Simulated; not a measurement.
**Geometry relaxation, with input and output: AlHOF3 (part 1 of 2)**

System: AlHOF3, multiplicity 2.
Method: UKS BHLYP-D4/def2-SVP.

The input holds or restrains some coordinates. It belongs to a series of runs on one base structure; here: pulled along the bonds that form and break, towards end B. Figures and captions count atoms from 1; the log counts them from 0 in places.

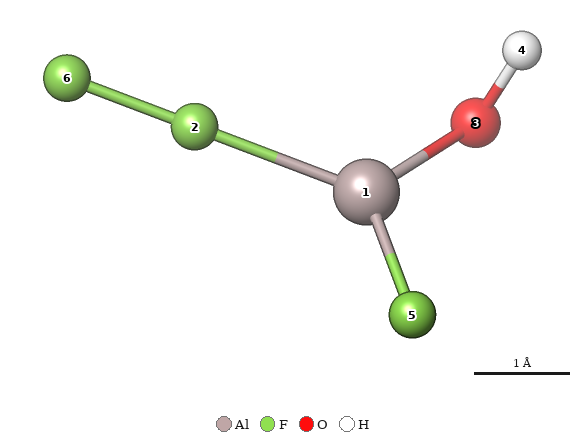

Figure 1. The structure as given in the input (ball-and-stick view, seen at a tilt; atoms are numbered from 1 in the order of the input). Sticks mark near contacts. Bond lengths as drawn: Al–F 1.69 to 1.94 Å, Al–O 1.78 Å, F–F 1.44 Å and H–O 1.01 Å.

## Input
```yaml
crystal:
  periodic: [false, false, false]
  atoms:
    - { symbol: Al, position_ang: [0.0, 0.0, 0.0] }
    - { symbol: F, position_ang: [0.0, 0.0, 1.94] }
    - { symbol: O, position_ang: [1.5415, 0.0, -0.89] }
    - { symbol: H, position_ang: [1.8414, -0.9519, -1.0449] }
    - { symbol: F, position_ang: [-1.4635, 0.0, -0.845] }
    - { symbol: F, position_ang: [0.0, 0.0, 3.38] }
magnetization:
  spin_polarized: true
  initial_magnetization: 1
basis:
  gaussian: { orbitals: def2-SVP }
hamiltonian:
  xc: { name: BHLYP }
  dispersion: d4
relax:
  f_tol: 0.15
  max_steps: 25
  restrain:
    - { distance: [1, 5], at: 1.14, k: 30.0 }
    - { distance: [0, 1], at: 2.89, k: 30.0 }
output:
  orbitals: {}
```

Hardware: 2 threads of AMD EPYC (Zen 3), 32 GiB of memory available, shared host.

Launched with:
```bash
dft run input.yaml --threads 2 --pin off --max-ram 3072MiB --backend cpu --events-out ev --progress --plain --runs-dir out
```

## Log
```
The last accepted step is kept in [file] (removed where the run ends without a failure and the disk answers)
Engine: dft, x86_64-unknown-linux-gnu
Functional definition: BHLYP
  parameter a = 0.5
  exchange = (1 - a)*b88_x + a*exact_x
  correlation = lyp_c
771 factors; integrals over basis functions are off by at most 3.8e-4 eV
mean field evaluation 1: about -16788.7599 eV, gradient 4.1e1 eV
mean field evaluation 2: about -16785.3429 eV, gradient 5.3e1 eV
mean field evaluation 4: about -16794.9975 eV, gradient 2.6e0 eV
mean field evaluation 8: about -16795.1107 eV, gradient 1.7e-1 eV
mean field evaluation 16: about -16795.1108 eV, gradient 3.8e-4 eV
mean field -16795.11080689 eV, -617.2089380183 hartree, gradient 4.9e-5 eV, S^2 0.757209; 0 other end points of the search recorded, 0 dependent functions left out
the calculation of the forces begins
reference -16795.11094839 eV, -617.2089432183 hartree; 25, 24 occupied and 54, 55 virtual orbitals, 771 factors
relax step   1: F+E_penalty+E_count = -16795.21250325 eV  Δ(F+E_penalty+E_count) = +0.000e0 eV  max|allowed force component| = 1.622e1 eV/Å  E_restraint = 14.88750000 eV  max|allowed force component, restraints' pulls added| = 2.748e1 eV/Å  Δτ_max = 0.0000 Å  (35 SCF iters, accepted)
  distance F 1 - F 5 = 1.4400 Å
  distance Al 0 - F 1 = 1.9400 Å
these checks for a lower state are left out or cut short: starts, cluster_reference, orbital_swaps, neighbouring_geometries, increment
771 factors; integrals over basis functions are off by at most 5.6e-4 eV
mean field -16794.32974347 eV, -617.1802344668 hartree, gradient 3.7e-5 eV, S^2 0.780576; 0 other end points of the search recorded, 0 dependent functions left out
[... from here on the field's lines of each further geometry are left out, up to the last ...]
relax step   2: F+E_penalty+E_count = -16794.43000795 eV  Δ(F+E_penalty+E_count) = +7.825e-1 eV  max|allowed force component| = 1.112e1 eV/Å  E_restraint = 7.08898331 eV  max|allowed force component, restraints' pulls added| = 1.653e1 eV/Å  Δτ_max = 0.1954 Å  (47 SCF iters, accepted)
relax step   3: F+E_penalty+E_count = -16793.35468335 eV  Δ(F+E_penalty+E_count) = +1.075e0 eV  max|allowed force component| = 4.188e0 eV/Å  E_restraint = 1.70717147 eV  max|allowed force component, restraints' pulls added| = 1.011e1 eV/Å  Δτ_max = 0.1950 Å  (47 SCF iters, accepted)
relax step   4: F+E_penalty+E_count = -16792.42805679 eV  Δ(F+E_penalty+E_count) = +9.266e-1 eV  max|allowed force component| = 1.096e1 eV/Å  E_restraint = 0.10672116 eV  max|allowed force component, restraints' pulls added| = 9.744e0 eV/Å  Δτ_max = 0.1922 Å  (42 SCF iters, accepted)
relax step   5: F+E_penalty+E_count = -16793.25762375 eV  Δ(F+E_penalty+E_count) = -8.296e-1 eV  max|allowed force component| = 3.715e0 eV/Å  E_restraint = 0.44277775 eV  max|allowed force component, restraints' pulls added| = 2.081e0 eV/Å  Δτ_max = 0.1698 Å  (49 SCF iters, accepted)
relax step   6: F+E_penalty+E_count = -16793.30952528 eV  Δ(F+E_penalty+E_count) = -5.190e-2 eV  max|allowed force component| = 4.398e0 eV/Å  E_restraint = 0.36563975 eV  max|allowed force component, restraints' pulls added| = 7.443e-1 eV/Å  Δτ_max = 0.2000 Å  (41 SCF iters, accepted)
relax step   7: F+E_penalty+E_count = -16793.43482170 eV  Δ(F+E_penalty+E_count) = -1.253e-1 eV  max|allowed force component| = 2.965e0 eV/Å  E_restraint = 0.47606957 eV  max|allowed force component, restraints' pulls added| = 2.230e0 eV/Å  Δτ_max = 0.1372 Å  (48 SCF iters, accepted)
relax step   8: F+E_penalty+E_count = -16793.45107652 eV  Δ(F+E_penalty+E_count) = -1.625e-2 eV  max|allowed force component| = 2.586e0 eV/Å  E_restraint = 0.49429301 eV  max|allowed force component, restraints' pulls added| = 2.563e0 eV/Å  Δτ_max = 0.1900 Å  (48 SCF iters, rejected (line search))
relax step   9: F+E_penalty+E_count = -16793.42871760 eV  Δ(F+E_penalty+E_count) = +6.104e-3 eV  max|allowed force component| = 3.984e0 eV/Å  E_restraint = 0.37228554 eV  max|allowed force component, restraints' pulls added| = 5.918e-1 eV/Å  Δτ_max = 0.0949 Å  (41 SCF iters, accepted)
relax step  10: F+E_penalty+E_count = -16793.45839496 eV  Δ(F+E_penalty+E_count) = -2.968e-2 eV  max|allowed force component| = 4.050e0 eV/Å  E_restraint = 0.35445409 eV  max|allowed force component, restraints' pulls added| = 3.866e-1 eV/Å  Δτ_max = 0.1000 Å  (42 SCF iters, accepted)
relax step  11: F+E_penalty+E_count = -16793.42503680 eV  Δ(F+E_penalty+E_count) = +3.336e-2 eV  max|allowed force component| = 4.370e0 eV/Å  E_restraint = 0.31397044 eV  max|allowed force component, restraints' pulls added| = 1.339e0 eV/Å  Δτ_max = 0.1462 Å  (39 SCF iters, accepted)
relax step  12: F+E_penalty+E_count = -16793.49456789 eV  Δ(F+E_penalty+E_count) = -6.953e-2 eV  max|allowed force component| = 3.762e0 eV/Å  E_restraint = 0.32600851 eV  max|allowed force component, restraints' pulls added| = 1.921e-1 eV/Å  Δτ_max = 0.1997 Å  (44 SCF iters, accepted)
relax step  13: F+E_penalty+E_count = -16793.47398448 eV  Δ(F+E_penalty+E_count) = +2.058e-2 eV  max|allowed force component| = 3.948e0 eV/Å  E_restraint = 0.30349557 eV  max|allowed force component, restraints' pulls added| = 4.106e-1 eV/Å  Δτ_max = 0.0362 Å  (39 SCF iters, accepted)
relax step  14: F+E_penalty+E_count = -16793.46760400 eV  Δ(F+E_penalty+E_count) = +6.380e-3 eV  max|allowed force component| = 3.987e0 eV/Å  E_restraint = 0.29633936 eV  max|allowed force component, restraints' pulls added| = 5.361e-1 eV/Å  Δτ_max = 0.0184 Å  (39 SCF iters, accepted)
relax step  15: F+E_penalty+E_count = -16793.46655818 eV  Δ(F+E_penalty+E_count) = +1.046e-3 eV  max|allowed force component| = 3.993e0 eV/Å  E_restraint = 0.29512098 eV  max|allowed force component, restraints' pulls added| = 5.577e-1 eV/Å  Δτ_max = 0.0030 Å  (32 SCF iters, accepted)
relax step  16: F+E_penalty+E_count = -16793.46625399 eV  Δ(F+E_penalty+E_count) = +3.042e-4 eV  max|allowed force component| = 3.828e0 eV/Å  E_restraint = 0.28858669 eV  max|allowed force component, restraints' pulls added| = 6.431e-1 eV/Å  Δτ_max = 0.0821 Å  (39 SCF iters, accepted)
relax step  17: F+E_penalty+E_count = -16793.48762144 eV  Δ(F+E_penalty+E_count) = -2.137e-2 eV  max|allowed force component| = 3.424e0 eV/Å  E_restraint = 0.30008733 eV  max|allowed force component, restraints' pulls added| = 3.641e-1 eV/Å  Δτ_max = 0.1126 Å  (40 SCF iters, accepted)
relax step  18: F+E_penalty+E_count = -16793.48086909 eV  Δ(F+E_penalty+E_count) = +6.752e-3 eV  max|allowed force component| = 3.477e0 eV/Å  E_restraint = 0.29117482 eV  max|allowed force component, restraints' pulls added| = 5.173e-1 eV/Å  Δτ_max = 0.0388 Å  (38 SCF iters, accepted)
relax step  19: F+E_penalty+E_count = -16793.47919569 eV  Δ(F+E_penalty+E_count) = +1.673e-3 eV  max|allowed force component| = 3.802e0 eV/Å  E_restraint = 0.28422887 eV  max|allowed force component, restraints' pulls added| = 6.616e-1 eV/Å  Δτ_max = 0.0882 Å  (39 SCF iters, accepted)
relax step  20: F+E_penalty+E_count = -16793.53157885 eV  Δ(F+E_penalty+E_count) = -5.238e-2 eV  max|allowed force component| = 3.539e0 eV/Å  E_restraint = 0.32314953 eV  max|allowed force component, restraints' pulls added| = 9.076e-2 eV/Å  Δτ_max = 0.1406 Å  (40 SCF iters, accepted)
relax step  21: F+E_penalty+E_count = -16793.63782912 eV  Δ(F+E_penalty+E_count) = -1.063e-1 eV  max|allowed force component| = 2.146e0 eV/Å  E_restraint = 0.46557197 eV  max|allowed force component, restraints' pulls added| = 2.552e0 eV/Å  Δτ_max = 0.1972 Å  (40 SCF iters, rejected (line search))
relax step  22: F+E_penalty+E_count = -16793.54099472 eV  Δ(F+E_penalty+E_count) = -9.416e-3 eV  max|allowed force component| = 3.566e0 eV/Å  E_restraint = 0.32805103 eV  max|allowed force component, restraints' pulls added| = 1.971e-1 eV/Å  Δτ_max = 0.0961 Å  (40 SCF iters, accepted)
the calculation of the forces begins
reference -16793.43359970 eV, -617.1473017909 hartree; 25, 24 occupied and 54, 55 virtual orbitals, 773 factors
relax step  23: F+E_penalty+E_count = -16793.54175809 eV  Δ(F+E_penalty+E_count) = -7.634e-4 eV  max|allowed force component| = 3.782e0 eV/Å  E_restraint = 0.32191404 eV  max|allowed force component, restraints' pulls added| = 1.066e-1 eV/Å  Δτ_max = 0.0996 Å  (41 SCF iters, accepted)
  distance F 1 - F 5 = 1.2865 Å
  distance Al 0 - F 1 = 2.8884 Å
773 factors; integrals over basis functions are off by at most 5.9e-4 eV
mean field evaluation 192: about -16793.4335 eV, gradient 2.5e-2 eV
```

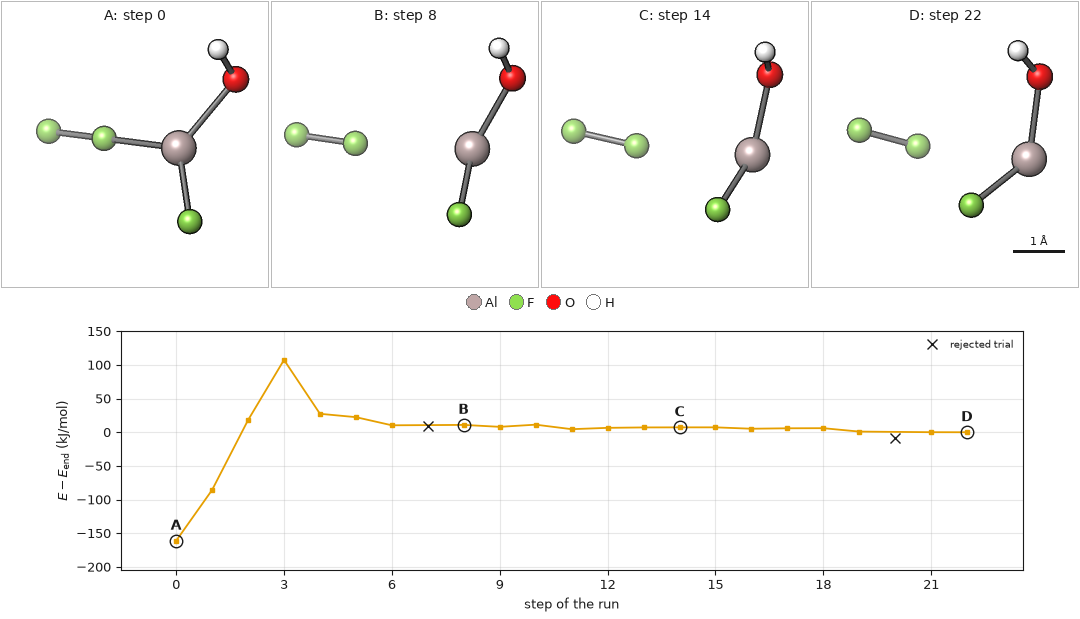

Figure 2. Frames of the restrained relaxation (ball-and-stick view, seen at a tilt) above the curves, on which the letters mark them (the first geometry is step 0 here and step 1 in the log).

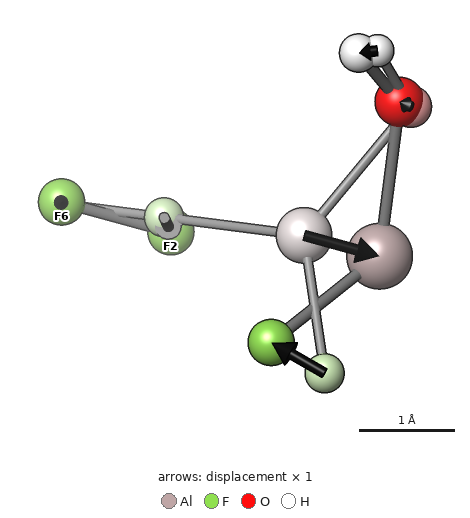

Figure 3. Start (faint) and end (solid) with the displacements as black arrows, at true length (ball-and-stick view, seen at a tilt). The two geometries are laid on each other by the best rigid fit. Over 22 geometry steps the energy rises by 161.2 kJ/mol. The largest force component goes from 16 to 3.8 eV/Å. The line search rejected the trial steps at points 7, 20 (counted from 0) and went back. The atom that moves furthest after the best rigid fit is Al1 (0.83 Å). By element the largest moves are Al 0.83 Å, F 0.74 Å, H 0.20 Å, O 0.15 Å. Among the contacts that change: Al1–F2 1.940 → 2.888 Å, F2–F6 1.440 → 1.286 Å, Al1–O3 1.780 → 1.687 Å, O3–H4 1.010 → 0.954 Å. Bonds break: Al1–F2 (1.94 → 2.89 Å). Among the angles that change: Al1–O3–H4 109.5° → 129.1°. (Atoms are counted from 1 in the order of the input.)

```
mean field -16793.43345839 eV, -617.1472965979 hartree, gradient 1.5e-5 eV, S^2 0.750916; 1 other end points of the search recorded, 0 dependent functions left out
the calculation of the forces begins
reference -16793.43359970 eV, -617.1473017909 hartree; 25, 24 occupied and 54, 55 virtual orbitals, 773 factors
Total energy: -16793.54189940 eV, -617.1512817313 hartree
Atom 0 at     0.113237     0.632273    -0.567028 Å, force     0.032555     0.013487     0.038916 eV/Å
Atom 1 at     0.057589     0.555038     2.319767 Å, force     0.809421     3.781866    -1.887732 eV/Å
Atom 2 at     1.549501    -0.212173    -0.833607 Å, force    -0.005693    -0.101686    -0.015442 eV/Å
Atom 3 at     1.687558    -1.151975    -0.920387 Å, force    -0.022293     0.106563     0.029227 eV/Å
Atom 4 at    -1.305727    -0.196784    -0.337761 Å, force    -0.010216    -0.024427     0.010648 eV/Å
Atom 5 at    -0.182759    -0.578279     2.879116 Å, force    -0.803774    -3.775802     1.824383 eV/Å
Dipole moment:     0.160115    -0.014168     0.044199 e Å
```

## Trajectory as extended XYZ (Å, eV, eV/Å), 23 frames, from step=1 to step=23
```
6
Properties=species:S:1:pos:R:3:forces:R:3 step=1 energy=-16795.21250
Al    0.0000    0.0000    0.0000    0.6845   0.1768   1.0246
F     0.0000    0.0000    1.9400   -0.0979  -0.0022 -16.2179
O     1.5415    0.0000   -0.8900   -1.5214  -2.5629   1.0551
H     1.8414   -0.9519   -1.0449   -0.4498   2.3830   0.2328
F    -1.4635    0.0000   -0.8450    1.3805   0.0063   1.0751
F     0.0000    0.0000    3.3800    0.0041  -0.0009  12.8303
6
Properties=species:S:1:pos:R:3:forces:R:3 step=2 energy=-16794.43001
Al    0.0060    0.0068   -0.1952    0.3170   0.2207   2.2482
F    -0.0007    0.0006    2.0793   -0.0520   0.0169 -11.1205
O     1.5567   -0.0198   -0.9288   -1.0070  -1.1254   0.3258
H     1.8502   -0.9396   -1.0495    0.1883   0.8778  -0.0729
F    -1.4925    0.0004   -0.8913    0.5461   0.0189   0.1898
F    -0.0003   -0.0003    3.5257    0.0076  -0.0089   8.4297
6
Properties=species:S:1:pos:R:3:forces:R:3 step=3 energy=-16793.35468
Al    0.0066    0.0182   -0.3899    0.1062   0.3807   2.2014
F    -0.0055   -0.0013    2.2512   -0.0263   0.0147  -4.1879
O     1.5625   -0.0369   -0.9593    0.4925  -0.1234  -0.7035
H     1.8659   -0.9328   -1.0560    0.6288  -0.2416  -0.2038
F    -1.5109    0.0008   -0.9249   -1.2172  -0.0248  -0.9173
F     0.0007    0.0001    3.6190    0.0160  -0.0055   3.8110
6
Properties=species:S:1:pos:R:3:forces:R:3 step=4 energy=-16792.42806
Al    0.0227    0.0516   -0.4868   -2.5607   0.5043   0.7688
F    -0.0053   -0.0034    2.4433   -0.0556  -0.0196 -10.7371
O     1.5989   -0.0541   -1.0095    0.4140   0.0164  -0.7140
H     1.9154   -0.9448   -1.0688    0.6378  -0.4617  -0.1989
F    -1.6127   -0.0006   -0.9952    1.5135  -0.0550  -0.0835
F     0.0005   -0.0007    3.6571    0.0510   0.0156  10.9647
```

Time and hardware: the BHLYP-D4/def2-SVP relaxation behind this (6 atoms in its input) took 61 s (wall time) on 2 threads of AMD EPYC 7R43 (Zen 3). The machine was shared, so the time is rough. The program was a development build.
